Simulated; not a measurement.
System: PdPt$_{2}$S$_{6}$, space group P-3m1, 9 atoms in the cell.

```
Pd Pt S
1.0
     3.57126    0.00000    0.00000
    -1.78563    3.09280    0.00000
     0.00000    0.00000   18.96191
Pd Pt S
1 2 6
Cartesian
  0.0000 0.0000 0.0000
  0.0000 0.0000 6.3009
  0.0000 0.0000 12.6610
  0.0000 2.0619 1.2301
  0.0000 2.0619 7.5313
  0.0000 2.0619 13.8913
  1.7856 1.0309 5.0706
  1.7856 1.0309 11.4306
  1.7856 1.0309 17.7318
```

Computed with an electronic-structure code: DFT PBE, scalar-relativistic, plane waves, PAW, no spin polarisation, 12×12×2 k mesh, 420 eV cutoff, Gaussian smearing of 0.02 eV.

Predict the main features of the band structure. The path is Γ–M–K–Γ–A–L–H–A|L–M|H–K.

A semiconductor. The gap along this path is 1.04 eV and indirect, from the valence-band top between K and Γ to the conduction-band bottom between Γ and M; the smallest direct gap is 1.13 eV, between A and L. The top valence band spans 1.3 eV and the lowest conduction band 1.3 eV. The direct gaps are 3.19 eV at M, 2.29 eV at K and 2.57 eV at A.

The structure is an invented one, so it need not be a known or stable phase. Spin-orbit coupling is left out, which matters for Pt.

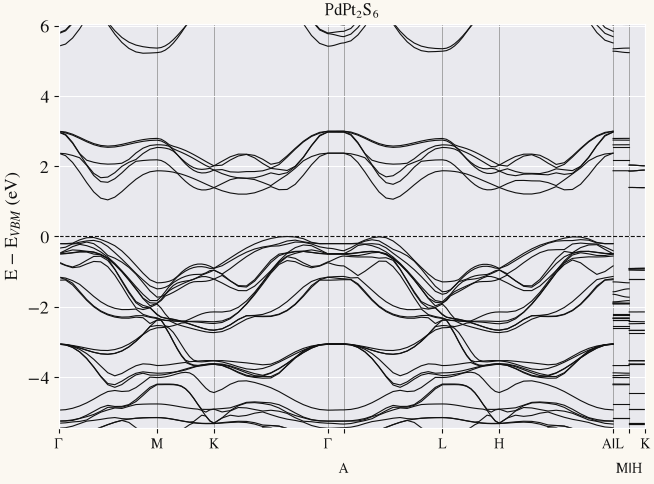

Band structure. Energies are counted from the top of the valence band.

Time and hardware: the PBE single point behind this (9 atoms in its input) needed 49 s of wall time on 4 threads of Intel Xeon Platinum 8488C (Sapphire Rapids), with a peak memory of 1.3 GiB. Command: `dft run input.yaml --threads 4 --pin off --max-ram 8192MiB --backend cpu --events-out ev --progress --plain --runs-dir out`. The host was shared with other jobs. The program was a development build.
